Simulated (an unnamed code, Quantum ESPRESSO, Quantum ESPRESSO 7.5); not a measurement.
# From contact to tunnelling: vacuum gaps between two Ag(111) faces

How fast does transmission decay with width? The series: vacuum gaps between two Ag(111) faces.

Calculated with Quantum ESPRESSO 7.5; plane-wave DFT, PBE, GBRV ultrasoft pseudopotentials (cross-check by the unnamed code with PAW datasets).

## Step 1: Starting point

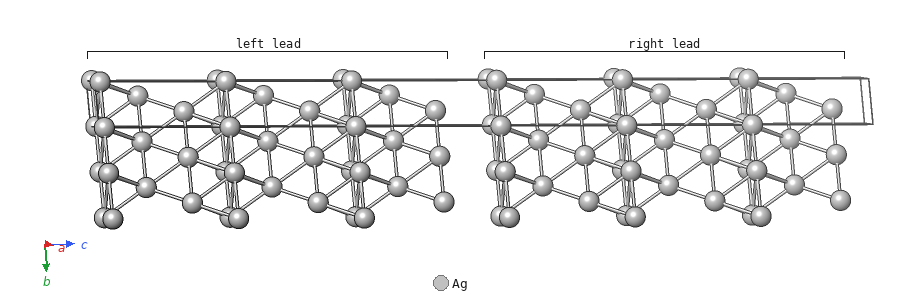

The cell as given, from the side, with the c axis across the page (silver light grey). 1×3×1 cells are drawn. Some periodic images of atoms are drawn too.

The cell holds 18 atoms: 18 Ag. Cell: a = 2.934 Å, b = 2.934 Å, c = 44.232 Å, α = 90.0°, β = 90.0°, γ = 60.0°. It derives from Ag. Regions: left lead, 9 atoms (9 Ag); right lead, 9 atoms (9 Ag). The structure is stacked along c, and the current runs across the ab planes.

## Step 2: Ground state, 3.5 Å

One periodic cell holds a stretch of lead, the junction and more lead; the atoms stay as built.

Input file j0.scf.in:

```
&control
  prefix = 'j0.scf'
  outdir = './out'
  pseudo_dir = './pseudo'
  calculation = 'scf'
  tprnfor = .true.
/
&system
  ibrav = 0
  nat = 18
  ntyp = 1
  ecutwfc = 40
  ecutrho = 200
  occupations = 'smearing'
  smearing = 'mv'
  degauss = 0.01
/
&electrons
  conv_thr = 1e-07
  mixing_beta = 0.25
  electron_maxstep = 120
  mixing_mode = 'local-TF'
/
ATOMIC_SPECIES
  Ag  107.8682  ag_pbe_v1.4.uspp.F.UPF
CELL_PARAMETERS angstrom
  2.93449314192417 0.00000000000000 0.00000000000000
  1.46724657096209 2.54134560813755 0.00000000000000
  0.00000000000000 0.00000000000000 44.23206149132810
ATOMIC_POSITIONS crystal
  Ag  0.000000000000 0.000000000000 0.000000000000
  Ag  0.333333333000 0.333333333000 0.054168933944
  Ag  0.666666667000 0.666666667000 0.108337867888
  Ag  0.000000000000 0.000000000000 0.162506801832
  Ag  0.333333333000 0.333333333000 0.216675735777
  Ag  0.666666667000 0.666666667000 0.270844669721
  Ag  0.000000000000 0.000000000000 0.325013603665
  Ag  0.333333333000 0.333333333000 0.379182537609
  Ag  0.666666667000 0.666666667000 0.433351471553
  Ag  0.000000000000 0.000000000000 0.512479594503
  Ag  0.333333333000 0.333333333000 0.566648528447
  Ag  0.666666667000 0.666666667000 0.620817462391
  Ag  0.000000000000 0.000000000000 0.674986396335
  Ag  0.333333333000 0.333333333000 0.729155330279
  Ag  0.666666667000 0.666666667000 0.783324264223
  Ag  0.000000000000 0.000000000000 0.837493198168
  Ag  0.333333333000 0.333333333000 0.891662132112
  Ag  0.666666667000 0.666666667000 0.945831066056
K_POINTS automatic
  9 9 1 0 0 0
```

Run with:

```console
OMP_NUM_THREADS=1 mpirun -n 4 pw.x -nk 4 -in j0.scf.in > j0.scf.out
```

The program printed:

```text
Program PWSCF v.7.5 starts
[citation notice left out]

     Parallel version (MPI & OpenMP), running on       4 processor cores
     Number of MPI processes:                 4
     Threads/MPI process:                     1

     MPI processes distributed on     1 nodes
[...]
Current dimensions of program PWSCF are:
     Max number of different atomic species (ntypx) = 10
     Max number of k-points (npk) =  40000
     Max angular momentum in pseudopotentials (lmaxx) =  4
     Message from routine setup:
     using ibrav=0 with symmetry is DISCOURAGED, use correct ibrav instead

     K-points division:     npool     =       4
     Subspace diagonalization in iterative solution of the eigenvalue problem:
     a serial algorithm will be used

     G-vector sticks info
     --------------------
     sticks:   dense  smooth     PW     G-vecs:    dense   smooth      PW
     Sum         421     349    109               106457    76177   13485

     Using Slab Decomposition

     bravais-lattice index     =            0
     lattice parameter (alat)  =       5.5454  a.u.
     unit-cell volume          =    2226.0279 (a.u.)^3
     number of atoms/cell      =           18
     number of atomic types    =            1
     number of electrons       =       342.00
     number of Kohn-Sham states=          205
     kinetic-energy cutoff     =      40.0000  Ry
     charge density cutoff     =     200.0000  Ry
     scf convergence threshold =      1.0E-07
     mixing beta               =       0.2500
     number of iterations used =            8  local-TF  mixing
     Exchange-correlation=  SLA  PW   PBX  PBC
                           (   1   4   3   4   0   0   0)

     celldm(1)=   5.545388  celldm(2)=   0.000000  celldm(3)=   0.000000
     celldm(4)=   0.000000  celldm(5)=   0.000000  celldm(6)=   0.000000

     crystal axes: (cart. coord. in units of alat)
               a(1) = (   1.000000   0.000000   0.000000 )
               a(2) = (   0.500000   0.866025   0.000000 )
               a(3) = (   0.000000   0.000000  15.073152 )

     reciprocal axes: (cart. coord. in units 2 pi/alat)
               b(1) = (  1.000000 -0.577350  0.000000 )
               b(2) = (  0.000000  1.154701  0.000000 )
               b(3) = (  0.000000  0.000000  0.066343 )

     PseudoPot. # 1 for Ag read from file:
     ./pseudo/ag_pbe_v1.4.uspp.F.UPF
     Pseudo is Ultrasoft + core correction, Zval = 19.0
     Generated by new atomic code, or converted to UPF format
     Using radial grid of  887 points,  6 beta functions with:
                l(1) =   0
                l(2) =   0
                l(3) =   1
                l(4) =   1
                l(5) =   2
                l(6) =   2
     Q(r) pseudized with  6 coefficients,  rinner =    1.300   1.300   1.300
                                                       1.300   1.300

     atomic species   valence    mass     pseudopotential
     Ag               19.00   107.86820     Ag( 1.00)

      6 Sym. Ops. (no inversion) found

   Cartesian axes

     site n.     atom                  positions (alat units)
         1        Ag     tau(   1) = (   0.0000000   0.0000000   0.0000000  )
         2        Ag     tau(   2) = (   0.5000000   0.2886751   0.8164966  )
         3        Ag     tau(   3) = (   1.0000000   0.5773503   1.6329932  )
         4        Ag     tau(   4) = (   0.0000000   0.0000000   2.4494897  )
         5        Ag     tau(   5) = (   0.5000000   0.2886751   3.2659863  )
         6        Ag     tau(   6) = (   1.0000000   0.5773503   4.0824829  )
         7        Ag     tau(   7) = (   0.0000000   0.0000000   4.8989795  )
         8        Ag     tau(   8) = (   0.5000000   0.2886751   5.7154761  )
         9        Ag     tau(   9) = (   1.0000000   0.5773503   6.5319726  )
        10        Ag     tau(  10) = (   0.0000000   0.0000000   7.7246829  )
        11        Ag     tau(  11) = (   0.5000000   0.2886751   8.5411795  )
        12        Ag     tau(  12) = (   1.0000000   0.5773503   9.3576760  )
        13        Ag     tau(  13) = (   0.0000000   0.0000000  10.1741726  )
        14        Ag     tau(  14) = (   0.5000000   0.2886751  10.9906692  )
        15        Ag     tau(  15) = (   1.0000000   0.5773503  11.8071658  )
        16        Ag     tau(  16) = (   0.0000000   0.0000000  12.6236624  )
        17        Ag     tau(  17) = (   0.5000000   0.2886751  13.4401589  )
        18        Ag     tau(  18) = (   1.0000000   0.5773503  14.2566555  )

     number of k points=    12  Marzari-Vanderbilt smearing, width (Ry)=  0.0100
                       cart. coord. in units 2pi/alat
        k(    1) = (   0.0000000   0.0000000   0.0000000), wk =   0.0246914
        k(    2) = (   0.0000000   0.1283001   0.0000000), wk =   0.1481481
        k(    3) = (   0.0000000   0.2566001   0.0000000), wk =   0.1481481
        k(    4) = (   0.0000000   0.3849002   0.0000000), wk =   0.1481481
        k(    5) = (   0.0000000   0.5132002   0.0000000), wk =   0.1481481
        k(    6) = (   0.1111111   0.1924501   0.0000000), wk =   0.1481481
        k(    7) = (   0.1111111   0.3207501   0.0000000), wk =   0.2962963
        k(    8) = (   0.1111111   0.4490502   0.0000000), wk =   0.2962963
        k(    9) = (   0.1111111  -0.5773503   0.0000000), wk =   0.1481481
        k(   10) = (   0.2222222   0.3849002   0.0000000), wk =   0.1481481
        k(   11) = (   0.2222222  -0.6415003   0.0000000), wk =   0.2962963
        k(   12) = (   0.3333333  -0.5773503   0.0000000), wk =   0.0493827

     Dense  grid:   106457 G-vectors     FFT dimensions: (  25,  25, 384)

     Smooth grid:    76177 G-vectors     FFT dimensions: (  24,  24, 360)

     Estimated max dynamical RAM per process >     414.85 MB

     Estimated total dynamical RAM >       1.54 GB

     Initial potential from superposition of free atoms

     starting charge     332.9991, renormalised to     342.0000
     Starting wfcs are  234 randomized atomic wfcs

     total cpu time spent up to now is        9.0 secs

     per-process dynamical memory:   228.5 Mb

     Self-consistent Calculation

     iteration #  1     ecut=    40.00 Ry     beta= 0.25
     Davidson diagonalization with overlap
     ethr =  1.00E-02,  avg # of iterations =  3.6

     total cpu time spent up to now is       38.3 secs

     total energy              =   -5323.36631372 Ry
     estimated scf accuracy    <      22.20415036 Ry

     iteration #  2     ecut=    40.00 Ry     beta= 0.25
[...]
total energy              =   -5319.34452454 Ry
[...]
-39.5293 -39.5261 -39.5255 -39.5220 -39.5210 -39.5206 -39.5184 -39.5161
   -39.5160 -39.5135 -39.5113 -39.5091 -39.5071 -39.5046 -39.5038 -39.5034
   -39.5016 -39.5016 -39.4990 -39.4968 -39.4943 -39.4929 -39.4659 -39.4659
   -39.4513 -39.4511 -39.2617 -39.2615 -39.2055 -39.2053 -39.1960 -39.1952
     9.8129   9.8569   9.9231   9.9401   9.9600   9.9904  10.0127  10.0317
    10.0537  10.0793  10.0962  10.1013  10.1382  10.1541  10.1833  10.2007
    10.2244  10.2616  10.3144  10.3336  10.4075  10.4323  10.5435  10.5572
    10.5769  10.6955  10.8538  10.9402  10.9673  11.0333  11.1168  11.1958
    11.2577  11.2699  11.2832  11.2836  11.2999  11.3161  11.3304  11.3688
    11.4036  11.4252  11.4394  11.5051  11.5245  11.5768  11.6200  11.6960
    11.7313  11.7849  11.8262  11.8382  11.9553  11.9717  12.0072  12.0581
    12.1236  12.1533  12.1913  12.2408  12.2641  12.3083  12.3456  12.3673
    12.4226  12.4259  12.4281  12.4404  12.4631  12.4734  12.4921  12.4930
    12.5066  12.5087  12.5242  12.5459  12.5566  12.5904  12.6177  12.6344
    12.6384  12.6425  12.6775  12.7048  12.7523  12.7693  12.7994  12.8366
    12.8521  12.9130  12.9476  12.9626  12.9716  13.0768  13.1639  13.2962
    13.4775  13.7969  14.2801  14.6412  15.2341  15.7143  16.2893  16.9533
    17.4403  18.3284  18.6961  19.8285  20.0052  21.2252  21.5225  21.8880
    21.9822  22.1618  22.4572  22.8161  22.9723  23.0650  23.1902  23.5098
    23.7092  23.8590  24.2096  24.5318  24.7311  25.0431  25.4324  25.5244
    25.9768  26.2728  26.6262  27.0015  27.2911

          k = 0.0000 0.5132 0.0000 (  9480 PWs)   bands (ev):

   -76.0717 -76.0717 -76.0711 -76.0695 -76.0690 -76.0689 -76.0677 -76.0670
   -76.0640 -76.0640 -76.0634 -76.0634 -76.0604 -76.0604 -76.0029 -76.0029
   -75.7454 -75.7454 -39.6179 -39.6159 -39.6135 -39.6100 -39.6089 -39.6064
   -39.6050 -39.6024 -39.6018 -39.5993 -39.5980 -39.5960 -39.5944 -39.5937
   -39.5488 -39.5482 -39.5454 -39.5410 -39.5385 -39.5373 -39.5372 -39.5360
   -39.5324 -39.5320 -39.5296 -39.5286 -39.5284 -39.5268 -39.5253 -39.5243
   -39.5216 -39.5202 -39.5189 -39.5161 -39.5143 -39.5119 -39.5097 -39.5083
   -39.5065 -39.5064 -39.5059 -39.5030 -39.5000 -39.4983 -39.4672 -39.4672
   -39.4569 -39.4569 -39.2835 -39.2834 -39.2112 -39.2110 -39.1940 -39.1934
     9.7048   9.7207   9.7378   9.7634   9.7865   9.8233   9.8295   9.8500
     9.8578   9.9130   9.9151   9.9170   9.9889   9.9963  10.0046  10.0586
    10.0864  10.1012  10.1181  10.1423  10.1800  10.2302  10.3578  10.3807
    10.4110  10.5494  10.6910  10.8329  10.9104  10.9769  11.0453  11.0839
    11.1282  11.1543  11.1813  11.2020  11.2177  11.2260  11.2750  11.3545
    11.4471  11.5598  11.5659  11.6160  11.6816  11.7427  11.7544  11.8187
    11.9037  11.9190  11.9522  12.1031  12.1297  12.1960  12.2363  12.3033
    12.3548  12.3889  12.5040  12.5190  12.6133  12.6280  12.6816  12.7057
    12.7264  12.7719  12.8016  12.8039  12.8061  12.8111  12.8149  12.8177
    12.8265  12.8367  12.8466  12.8475  12.8628  12.8779  12.8922  12.9052
    12.9149  12.9287  12.9497  12.9535  12.9790  12.9837  13.0087  13.0220
    13.1687  13.1708  14.7975  14.8990  15.0446  15.1712  15.3141  15.4790
    15.6638  15.8253  16.0410  16.4605  16.6740  17.1530  17.4915  17.8581
    18.1262  18.3541  18.4256  18.5115  19.3437  19.4336  19.5492  19.8397
    19.8962  20.2858  20.7730  20.9083  21.5773  21.6948  22.0599  22.2950
    22.5167  22.6347  23.1014  23.4208  23.4674  23.6915  24.2295  24.4936
    24.5971  24.8544  25.5795  25.7841  25.9465

          k = 0.1111 0.1925 0.0000 (  9577 PWs)   bands (ev):

   -76.0800 -76.0798 -76.0795 -76.0770 -76.0751 -76.0743 -76.0729 -76.0711
   -76.0709 -76.0707 -76.0673 -76.0672 -76.0645 -76.0645 -76.0087 -76.0087
   -75.7513 -75.7512 -39.5967 -39.5932 -39.5890 -39.5813 -39.5745 -39.5674
   -39.5595 -39.5519 -39.5453 -39.5402 -39.5369 -39.5361 -39.5347 -39.5345
   -39.5310 -39.5294 -39.5279 -39.5265 -39.5237 -39.5213 -39.5193 -39.5169
   -39.5165 -39.5145 -39.5143 -39.5112 -39.5102 -39.5084 -39.5074 -39.5054
   -39.5041 -39.5028 -39.5023 -39.5001 -39.4975 -39.4974 -39.4960 -39.4951
   -39.4949 -39.4915 -39.4864 -39.4838 -39.4691 -39.4691 -39.4596 -39.4595
   -39.4415 -39.4415 -39.2179 -39.2178 -39.2001 -39.1990 -39.1956 -39.1955
     9.2859   9.3449   9.4340   9.5645   9.7003   9.8847  10.0416  10.2122
    10.2262  10.2403  10.2484  10.2780  10.3123  10.3414  10.3564  10.3814
    10.5421  10.5728  10.6822  10.7045  10.7687  10.7713  10.8306  10.8342
    10.8594  10.8595  10.8945  10.9023  10.9114  10.9474  10.9478  10.9541
    11.0021  11.0406  11.1221  11.1501  11.1994  11.2196  11.2790  11.3064
    11.3511  11.3801  11.4114  11.4144  11.4227  11.4270  11.4306  11.4478
    11.4480  11.4675  11.4694  11.4956  11.5051  11.5320  11.5464  11.5957
    11.5966  11.6494  11.6588  11.6858  11.7421  11.7506  11.7574  11.7720
    11.7989  11.8286  11.8404  11.8599  11.8716  11.9355  11.9481  11.9535
    11.9809  12.0074  12.0094  12.0522  12.0548  12.0754  12.1090  12.1961
    12.1993  12.2873  12.2910  12.3150  12.3159  12.3208  12.3642  12.4179
    12.4916  12.5227  12.5437  12.5902  12.6707  12.7266  12.7831  12.8126
    12.8256  12.9114  12.9896  13.4845  13.6247  14.3031  14.4798  15.3531
    15.5323  16.5895  16.7091  17.5710  18.6046  19.9499  20.3730  21.6636
    22.0205  23.5619  23.8684  25.5683  25.8370  27.6251  27.8541  27.9858
    27.9863  28.0539  28.0541  28.1736  28.1773  28.3239  28.3269  28.4830
    28.5032  28.6936  28.7425  28.9180  28.9274

[...]
the Fermi energy is    15.8204 ev

!    total energy              =   -5321.16454401 Ry
     estimated scf accuracy    <       0.00000003 Ry
     smearing contrib. (-TS)   =       0.00085887 Ry
     internal energy E=F+TS    =   -5321.16540288 Ry

     The total energy is F=E-TS. E is the sum of the following terms:
     one-electron contribution =   -2855.99991541 Ry
     hartree contribution      =    1585.84957300 Ry
     xc contribution           =    -521.43583036 Ry
     ewald contribution        =   -3529.57923011 Ry

     convergence has been achieved in  13 iterations

     Forces acting on atoms (cartesian axes, Ry/au):

     atom    1 type  1   force =     0.00000000    0.00000000   -0.00049494
     atom    2 type  1   force =     0.00000000    0.00000000    0.00071241
     atom    3 type  1   force =     0.00000000    0.00000000   -0.00070747
     atom    4 type  1   force =     0.00000000    0.00000000    0.00056300
     atom    5 type  1   force =     0.00000000    0.00000000   -0.00079568
     atom    6 type  1   force =     0.00000000    0.00000000    0.00071810
     atom    7 type  1   force =     0.00000000    0.00000000    0.00084146
     atom    8 type  1   force =     0.00000000    0.00000000    0.00209620
     atom    9 type  1   force =     0.00000000    0.00000000    0.01218267
     atom   10 type  1   force =     0.00000000    0.00000000   -0.01214518
     atom   11 type  1   force =     0.00000000    0.00000000   -0.00204608
     atom   12 type  1   force =     0.00000000    0.00000000   -0.00081718
     atom   13 type  1   force =     0.00000000    0.00000000   -0.00079354
     atom   14 type  1   force =     0.00000000    0.00000000    0.00073995
     atom   15 type  1   force =     0.00000000    0.00000000   -0.00056258
     atom   16 type  1   force =     0.00000000    0.00000000    0.00077319
     atom   17 type  1   force =     0.00000000    0.00000000   -0.00069906
     atom   18 type  1   force =     0.00000000    0.00000000    0.00043473

     Total force =     0.017646     Total SCF correction =     0.001242

[...]
=------------------------------------------------------------------------------=
   JOB DONE.
=------------------------------------------------------------------------------=
```

Wall time 5.5 min (4 MPI ranks of Arm Neoverse V1, shared host); peak memory 1.8 GiB; 22 min of CPU time.

Numbers from this step:

| Quantity | Value |
| --- | --- |
| free energy | -72398.1318 eV |
| Fermi energy | 15.82 eV |

The run needed 13 iterations to bring the estimated error under 1e-07 Ry; the largest force on any atom, held or free, is 0.31 eV/Å.

(Part 1 of 5 ends here.)

[Logs are printed without paths, hosts, clocks, repeated set-up lines and the standing remarks that a program may print on its own settings, such as how far it seeks lower states.]

[Hosts, paths, dates, database ids (printed as entryN), source tags and the programs' standing remarks are cut or masked in the printed files.]

[Maps of the electrostatic potential energy from the unnamed code leave out the sawtooth potential of an applied field or a dipole correction, so their vacuum need not be flat; planar profiles and work functions include it.]
